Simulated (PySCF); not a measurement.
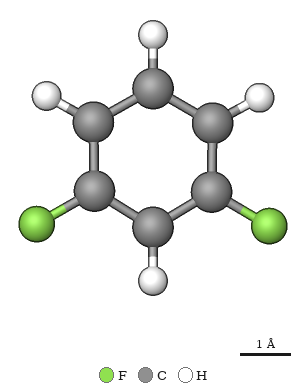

Starting structure of C$_{6}$H$_{4}$F$_{2}$. The picture is a ball-and-stick view, seen face on.

The start comes from GFN2-xTB.

Method: PBE0-D3(BJ)/def2-SVP geometry optimisation, gas phase (PySCF 2.14.0, density-fitted response routines).

```xyz
12

F    -1.6000   -2.1684   -0.1479
C    -0.7942   -1.0934   -0.0743
C     0.5717   -1.2812    0.0434
C     1.3930   -0.1693    0.1183
C     0.8590    1.1073    0.0751
C    -0.5120    1.2520   -0.0431
F    -1.0389    2.4892   -0.0858
C    -1.3646    0.1658   -0.1195
H     0.9722   -2.2815    0.0749
H     2.4597   -0.2991    0.2112
H     1.4856    1.9824    0.1317
H    -2.4303    0.2955   -0.2101
```

**What does the optimiser find from here?**

After 4 geometry steps the energy has fallen by 3.12 kJ/mol. The largest force component goes from 0.81 to 0.011 eV/Å. The largest move after the best rigid fit is that of H11, 0.025 Å. By element the largest moves are H 0.025 Å, C 0.011 Å, F 0.008 Å. Among the contacts that change: C6–F7 1.345 → 1.330 Å, C3–H9 1.078 → 1.091 Å, C2–C3 1.384 → 1.390 Å. The run took of the order of 28 core-seconds on a shared host.

Final geometry:

```xyz
12

F    -1.6001   -2.1615   -0.1462
C    -0.8000   -1.1016   -0.0744
C     0.5724   -1.2917    0.0429
C     1.3954   -0.1695    0.1185
C     0.8626    1.1173    0.0768
C    -0.5150    1.2604   -0.0434
F    -1.0382    2.4819   -0.0877
C    -1.3684    0.1660   -0.1196
H     0.9728   -2.3057    0.0736
H     2.4756   -0.3006    0.2115
H     1.4909    2.0070    0.1341
H    -2.4467    0.2972   -0.2122
```
